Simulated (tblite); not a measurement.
C₆H₁₀ClF: saddle-point search

System: C₆H₁₀ClF.
Method: GFN2-xTB saddle search (eigenvector following) and harmonic vibrations, gas phase (tblite 0.8.0).

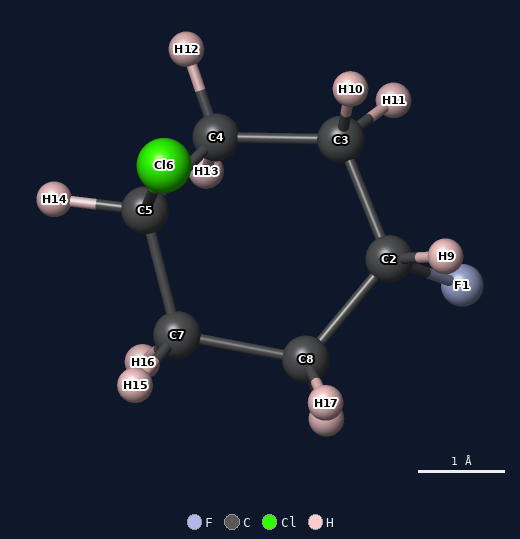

The input geometry (ball-and-stick view, seen at a tilt; atoms are numbered from 1 in the order of the input).

### Input file
```
{"job": {"xc": "GFN2-xTB", "basis": "xTB", "kind": "saddle"}, "charge": 0, "multiplicity": 1}
F     -2.099018     1.291150    -0.769551
C     -1.147796     0.916112     0.175670
C     -1.308574    -0.587298     0.428873
C     -0.202136    -1.451375    -0.163810
C      1.161746    -0.895828     0.205230
Cl     1.312668    -0.736574     1.986966
C      1.375202     0.447500    -0.472175
C      0.214016     1.443915    -0.311955
H     -1.440714     1.462150     1.080843
H     -1.345673    -0.764729     1.503347
H     -2.271726    -0.883127     0.009660
H     -0.313613    -2.472112     0.206609
H     -0.268465    -1.472837    -1.253220
H      1.958091    -1.584896    -0.086233
H      2.287457     0.907053    -0.089142
H      1.538171     0.233564    -1.530329
H      0.524857     2.241211     0.362399
H      0.025507     1.906120    -1.283183
```

The first line tells a small driver script what to run in tblite; the rest is the geometry in Å.

Launch command:
```bash
OMP_NUM_THREADS=1 python <driver script> task.json out
```

### Output
```
step      E/eV     max force
  0    -741.40269   0.0535
  1    -741.38964   0.0836
  2    -741.38165   0.1728
  3    -741.38599   0.0242
  4    -741.38325   0.0459
  5    -741.38309   0.0148
  6    -741.38310   0.0010
lowest wavenumbers (cm-1): -149.9 23.1 165.4 261.7 317.0 398.2
```

### Trajectory as extended XYZ (Å, eV, eV/Å), 7 frames, from step=0 to step=6
```
18
Properties=species:S:1:pos:R:3:forces:R:3 step=0 energy=-741.40269
F    -2.0990    1.2912   -0.7696    0.0170  -0.0190  -0.0470
C    -1.1478    0.9161    0.1757   -0.0180  -0.0030   0.0240
C    -1.3086   -0.5873    0.4289    0.0070   0.0020  -0.0150
C    -0.2021   -1.4514   -0.1638   -0.0150  -0.0390   0.0250
C     1.1617   -0.8958    0.2052    0.0080   0.0210  -0.0120
Cl    1.3127   -0.7366    1.9870   -0.0070   0.0260  -0.0050
C     1.3752    0.4475   -0.4722    0.0060  -0.0150   0.0330
C     0.2140    1.4439   -0.3120    0.0120   0.0160  -0.0150
H    -1.4407    1.4621    1.0808   -0.0430  -0.0050  -0.0180
H    -1.3457   -0.7647    1.5033    0.0150   0.0320   0.0240
H    -2.2717   -0.8831    0.0097    0.0010  -0.0280   0.0190
H    -0.3136   -2.4721    0.2066    0.0070   0.0090  -0.0180
H    -0.2685   -1.4728   -1.2532   -0.0190   0.0100  -0.0110
H     1.9581   -1.5849   -0.0862    0.0070  -0.0190   0.0060
H     2.2875    0.9071   -0.0891    0.0170  -0.0210  -0.0260
H     1.5382    0.2336   -1.5303   -0.0280   0.0140  -0.0360
H     0.5249    2.2412    0.3624    0.0090  -0.0170   0.0400
H     0.0255    1.9061   -1.2832    0.0230   0.0340   0.0300
18
Properties=species:S:1:pos:R:3:forces:R:3 step=1 energy=-741.38964
F    -2.1216    1.3413   -0.6860    0.0690  -0.0380   0.0280
C    -1.1360    0.9154    0.2049   -0.0290   0.0260  -0.0020
C    -1.3134   -0.5955    0.4128   -0.0160   0.0200   0.0030
C    -0.1967   -1.4516   -0.1724    0.0000  -0.0040   0.0090
C     1.1595   -0.8895    0.2177    0.0060  -0.0030   0.0000
Cl    1.2691   -0.6912    1.9994    0.0030   0.0030  -0.0190
C     1.3799    0.4442   -0.4742   -0.0030  -0.0010   0.0040
C     0.2122    1.4374   -0.3332   -0.0210   0.0260   0.0020
H    -1.3801    1.4340    1.1421   -0.0060  -0.0240  -0.0700
H    -1.3788   -0.7967    1.4829    0.0070   0.0170  -0.0150
H    -2.2671   -0.8792   -0.0366    0.0140   0.0010   0.0170
H    -0.3078   -2.4764    0.1850    0.0020   0.0040   0.0000
H    -0.2508   -1.4615   -1.2632   -0.0050   0.0000   0.0050
H     1.9642   -1.5828   -0.0418   -0.0110   0.0080   0.0030
H     2.2911    0.9061   -0.0917    0.0030  -0.0040  -0.0130
H     1.5476    0.2216   -1.5306   -0.0140   0.0020  -0.0070
H     0.5279    2.2651    0.3034   -0.0130  -0.0390   0.0050
H     0.0009    1.8595   -1.3187    0.0130   0.0070   0.0490
18
Properties=species:S:1:pos:R:3:forces:R:3 step=2 energy=-741.38165
F    -2.1423    1.3689   -0.6212    0.0860  -0.0270   0.0560
C    -1.1286    0.9168    0.2253   -0.0040   0.0670  -0.0190
C    -1.3150   -0.5958    0.4115   -0.0050   0.0210  -0.0030
C    -0.1989   -1.4462   -0.1824    0.0030  -0.0020  -0.0050
C     1.1564   -0.8917    0.2207   -0.0090   0.0040  -0.0080
Cl    1.2558   -0.7122    2.0041    0.0020   0.0020   0.0100
C     1.3894    0.4484   -0.4548   -0.0110   0.0490  -0.0200
C     0.2031    1.4297   -0.3647   -0.0190   0.0940  -0.0290
H    -1.3306    1.4224    1.1797    0.0160  -0.0280  -0.0780
H    -1.3835   -0.8107    1.4781    0.0000   0.0060  -0.0010
H    -2.2678   -0.8705   -0.0436   -0.0020   0.0000   0.0020
H    -0.3126   -2.4760    0.1597    0.0010   0.0080  -0.0010
H    -0.2499   -1.4398   -1.2735    0.0000  -0.0020   0.0090
H     1.9601   -1.5845   -0.0395    0.0090  -0.0090  -0.0040
H     2.2813    0.9152   -0.0326   -0.0280  -0.0060  -0.0150
H     1.6036    0.2340   -1.5058   -0.0150   0.0140   0.0340
H     0.5096    2.3073    0.2146   -0.0540  -0.1410  -0.0840
H    -0.0301    1.7847   -1.3757    0.0320  -0.0500   0.1580
18
Properties=species:S:1:pos:R:3:forces:R:3 step=3 energy=-741.38599
F    -2.1271    1.3545   -0.6554    0.0110  -0.0100  -0.0100
C    -1.1315    0.9153    0.2141   -0.0030   0.0040  -0.0060
C    -1.3147   -0.5959    0.4104    0.0000   0.0020   0.0020
C    -0.1970   -1.4497   -0.1758    0.0000  -0.0010   0.0010
C     1.1581   -0.8892    0.2196    0.0000   0.0000  -0.0010
Cl    1.2611   -0.6931    2.0013    0.0030   0.0010  -0.0020
C     1.3832    0.4457   -0.4683   -0.0020   0.0030  -0.0040
C     0.2086    1.4335   -0.3451    0.0000   0.0080   0.0040
H    -1.3559    1.4261    1.1583   -0.0100   0.0010  -0.0160
H    -1.3852   -0.8033    1.4783    0.0040   0.0050   0.0020
H    -2.2666   -0.8746   -0.0445    0.0000  -0.0020   0.0060
H    -0.3085   -2.4761    0.1762    0.0000   0.0000   0.0030
H    -0.2492   -1.4543   -1.2667   -0.0020  -0.0020   0.0020
H     1.9629   -1.5827   -0.0373    0.0000   0.0000  -0.0020
H     2.2878    0.9098   -0.0728   -0.0010  -0.0030  -0.0090
H     1.5664    0.2255   -1.5228   -0.0090   0.0000   0.0000
H     0.5202    2.2788    0.2689   -0.0010  -0.0170   0.0100
H    -0.0124    1.8297   -1.3383    0.0080   0.0090   0.0210
18
Properties=species:S:1:pos:R:3:forces:R:3 step=4 energy=-741.38325
F    -2.1379    1.3819   -0.6077    0.0360  -0.0180   0.0220
C    -1.1248    0.9160    0.2287   -0.0130   0.0170  -0.0010
C    -1.3181   -0.5977    0.4011   -0.0100   0.0100   0.0030
C    -0.1947   -1.4496   -0.1780    0.0000   0.0010   0.0020
C     1.1574   -0.8867    0.2242   -0.0010   0.0000   0.0000
Cl    1.2484   -0.6853    2.0060    0.0010   0.0000  -0.0020
C     1.3855    0.4467   -0.4655   -0.0040   0.0050  -0.0020
C     0.2051    1.4298   -0.3588   -0.0120   0.0170  -0.0020
H    -1.3194    1.4123    1.1880    0.0020  -0.0130  -0.0350
H    -1.4065   -0.8187    1.4654    0.0010   0.0060  -0.0110
H    -2.2638   -0.8672   -0.0723    0.0090   0.0030   0.0070
H    -0.3064   -2.4758    0.1744    0.0000  -0.0010   0.0010
H    -0.2403   -1.4557   -1.2692   -0.0010   0.0000   0.0010
H     1.9644   -1.5801   -0.0257   -0.0010   0.0010   0.0000
H     2.2849    0.9143   -0.0629   -0.0010   0.0000  -0.0030
H     1.5794    0.2240   -1.5176   -0.0030   0.0010   0.0010
H     0.5156    2.2939    0.2300   -0.0100  -0.0240  -0.0090
H    -0.0288    1.7981   -1.3601    0.0060  -0.0050   0.0290
18
Properties=species:S:1:pos:R:3:forces:R:3 step=5 energy=-741.38309
F    -2.1408    1.3929   -0.5853    0.0110  -0.0040   0.0090
C    -1.1212    0.9161    0.2353   -0.0030   0.0060  -0.0010
C    -1.3196   -0.5980    0.3973   -0.0040   0.0030   0.0000
C    -0.1940   -1.4492   -0.1790    0.0000   0.0000   0.0000
C     1.1569   -0.8857    0.2259    0.0000   0.0000   0.0000
Cl    1.2432   -0.6833    2.0077    0.0000   0.0000   0.0000
C     1.3866    0.4477   -0.4636   -0.0010   0.0030  -0.0010
C     0.2029    1.4275   -0.3655   -0.0030   0.0070  -0.0020
H    -1.3017    1.4057    1.1998    0.0030  -0.0050  -0.0110
H    -1.4159   -0.8245    1.4595    0.0000   0.0020  -0.0040
H    -2.2625   -0.8628   -0.0838    0.0040   0.0010   0.0020
H    -0.3059   -2.4755    0.1733    0.0000   0.0000   0.0000
H    -0.2372   -1.4556   -1.2703    0.0000   0.0000   0.0000
H     1.9647   -1.5790   -0.0216    0.0000   0.0000   0.0000
H     2.2828    0.9171   -0.0559   -0.0020  -0.0010  -0.0010
H     1.5873    0.2248   -1.5144   -0.0010   0.0010   0.0030
H     0.5117    2.3003    0.2106   -0.0050  -0.0090  -0.0060
H    -0.0373    1.7816   -1.3699    0.0020  -0.0050   0.0110
18
Properties=species:S:1:pos:R:3:forces:R:3 step=6 energy=-741.38310
F    -2.1398    1.3960   -0.5818    0.0000   0.0000   0.0000
C    -1.1203    0.9156    0.2361    0.0000   0.0000   0.0000
C    -1.3204   -0.5987    0.3940    0.0000   0.0000   0.0000
C    -0.1927   -1.4505   -0.1774    0.0000   0.0000   0.0000
C     1.1572   -0.8842    0.2271    0.0000   0.0000   0.0000
Cl    1.2411   -0.6749    2.0081    0.0000   0.0000   0.0000
C     1.3854    0.4469   -0.4672    0.0000   0.0000   0.0000
C     0.2037    1.4282   -0.3632    0.0000   0.0000   0.0000
H    -1.2993    1.4022    1.2021    0.0000   0.0000   0.0000
H    -1.4229   -0.8267    1.4552    0.0000   0.0000  -0.0010
H    -2.2608   -0.8618   -0.0926    0.0010   0.0000   0.0000
H    -0.3040   -2.4757    0.1784    0.0000   0.0000   0.0000
H    -0.2342   -1.4611   -1.2687    0.0000   0.0000   0.0000
H     1.9659   -1.5775   -0.0173    0.0000   0.0000   0.0000
H     2.2846    0.9162   -0.0662   -0.0010   0.0000   0.0000
H     1.5790    0.2211   -1.5186    0.0000   0.0000   0.0010
H     0.5141    2.2971    0.2172    0.0000   0.0000   0.0000
H    -0.0365    1.7878   -1.3653    0.0000   0.0000   0.0000
```

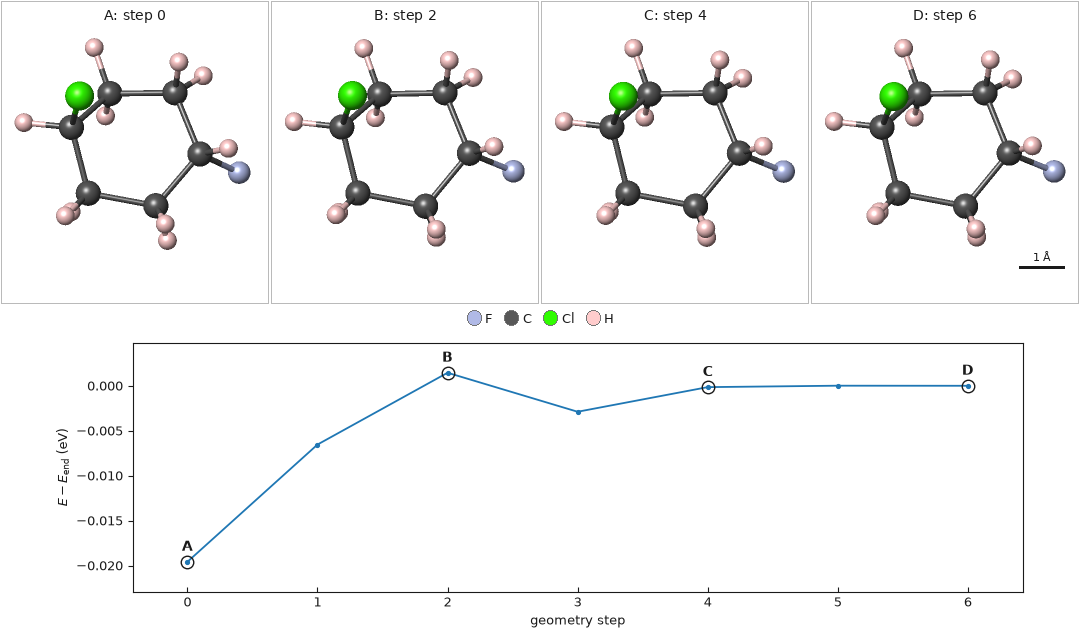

Frames of the saddle-point search (ball-and-stick view, seen at a tilt) above the curves, on which the letters mark them (steps are counted from 0).

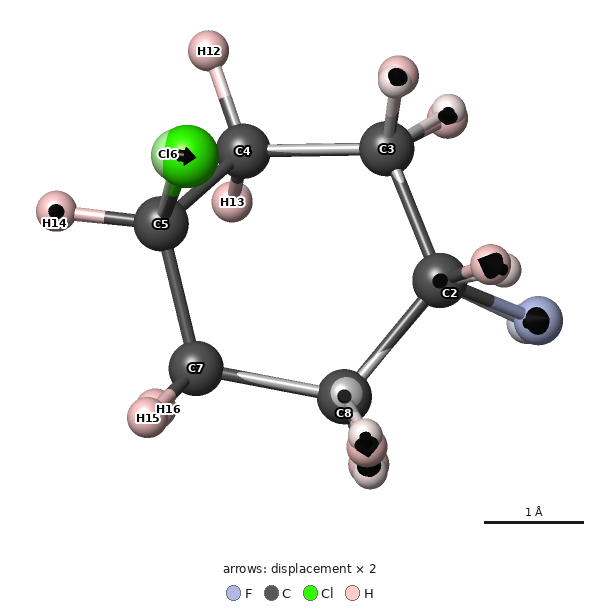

Start (faint) and end (solid) with the displacements as black arrows, magnified 2 times (ball-and-stick view, seen at a tilt). The two geometries are laid on each other by the best rigid fit. Over 6 geometry steps the energy rises by 0.020 eV. Largest force component: 0.047 eV/Å at the start, 0.001 eV/Å at the end. The atom that moves furthest after the best rigid fit is F1 (0.22 Å). Largest moves by element: F 0.22 Å, H 0.20 Å, Cl 0.10 Å, C 0.07 Å. (Atoms are counted from 1 in the order of the input.)

### Summary

```tsv
quantity	value
outcome	converged
total energy	−741.3831 eV
point group	C1
hardware	1 CPU thread, shared host
wall time	2.3 s
peak memory	0.2 GiB
```

Hardware: one thread of AMD EPYC 9R45. The machine was shared with other jobs.
